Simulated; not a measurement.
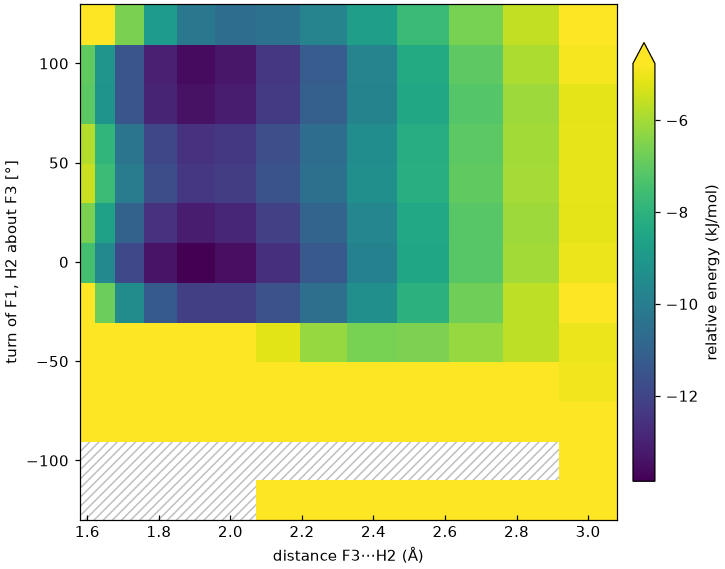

Energy landscape of the pair FH···BF₃. The turn is about an axis along (−0.39, −0.92, −0.09) in the frame of the relaxed pair, normal to the line between the partners. Coordinates scanned: (1) distance F3···H2; (2) turn of F1, H2 about F3. The grid has 13 × 13 points. At 18 points there is no value (left out of the scan, as a rule where atoms come close). Points are written as (first, second). Energies: kJ/mol, counted from the two partners far apart, frozen as in the relaxed pair, each in its own basis (no counterpoise correction). Energies and slopes of some neighbouring points disagree (a jump in structure or state, or too coarse a mesh). All numbers below come from RKS B3LYP-D4/def2-SVPD.

The picture shows one coloured cell a grid point, one colour for all values above the top of the scale, hatched blanks where no value was computed. 

What does the map say about the system?

The lowest grid point is at (1.901 Å, 0°), −14 kJ/mol from the two partners far apart, frozen as in the relaxed pair, each in its own basis (no counterpoise correction). Some other grid points that lie below all their computed neighbours, which need not make them true minima: (1.901 Å, 100°) (0.28 kJ/mol higher). The highest grid point, (2.131 Å, −120°), lies 4245 kJ/mol above the lowest.

The values on the grid:

| turn of F1, H2 about F3 ↓, distance F3···H2 → | 1.600 | 1.643 | 1.714 | 1.801 | 1.901 | 2.011 | 2.131 | 2.258 | 2.394 | 2.536 | 2.685 | 2.839 | 3.000 |
| --- | --- | --- | --- | --- | --- | --- | --- | --- | --- | --- | --- | --- | --- |
| 120 | −1 | −3 | −7 | −9 | −10 | −11 | −10 | −10 | −9 | −8 | −7 | −6 | −5 |
| 100 | −7 | −9 | −11 | −13 | −14 | −13 | −12 | −11 | −10 | −8 | −7 | −6 | −5 |
| 80 | −7 | −9 | −11 | −13 | −13 | −13 | −12 | −11 | −10 | −8 | −7 | −6 | −5 |
| 60 | −6 | −8 | −10 | −12 | −13 | −12 | −12 | −11 | −9 | −8 | −7 | −6 | −5 |
| 40 | −6 | −8 | −10 | −12 | −12 | −12 | −12 | −11 | −9 | −8 | −7 | −6 | −5 |
| 20 | −7 | −9 | −11 | −13 | −13 | −13 | −12 | −11 | −10 | −8 | −7 | −6 | −5 |
| 0 | −7 | −10 | −12 | −13 | −14 | −14 | −13 | −11 | −10 | −8 | −7 | −6 | −5 |
| −20 | −4 | −7 | −9 | −11 | −12 | −12 | −12 | −11 | −9 | −8 | −7 | −6 | −5 |
| −40 | 18 | 14 | 9 | 4 | 0 | −3 | −5 | −6 | −7 | −7 | −6 | −6 | −5 |
| −60 | 281 | 257 | 220 | 180 | 141 | 105 | 74 | 49 | 29 | 15 | 5 | −1 | −5 |
| −80 | 3621 | 3516 | 3362 | 3182 | 2749 | 2187 | 1644 | 1181 | 805 | 521 | 316 | 179 | 92 |
| −100 | – | – | – | – | – | – | – | – | – | – | – | – | 869 |
| −120 | – | – | – | – | – | – | 4231 | 3237 | 2274 | 1488 | 905 | 517 | 275 |

The input of one point:

```yaml
crystal:
  periodic: [false, false, false]
  atoms:
    - { symbol: F, position_ang: [-0.003208, 0.264613, -2.697268] }
    - { symbol: H, position_ang: [0.225234, 0.080708, -1.817328] }
    - { symbol: F, position_ang: [0.616449, -0.265457, 0.01049] }
    - { symbol: B, position_ang: [-0.061707, -0.084892, 1.140678] }
    - { symbol: F, position_ang: [-1.264784, 0.43573, 1.092031] }
    - { symbol: F, position_ang: [0.48947, -0.432075, 2.27865] }
basis:
  gaussian: { orbitals: def2-SVPD }
hamiltonian:
  xc: { name: B3LYP }
  dispersion: d4
output:
  forces: true
```

Time for the 151 points that were run: 11 min on 1 thread of Arm Neoverse V1, on a shared host.
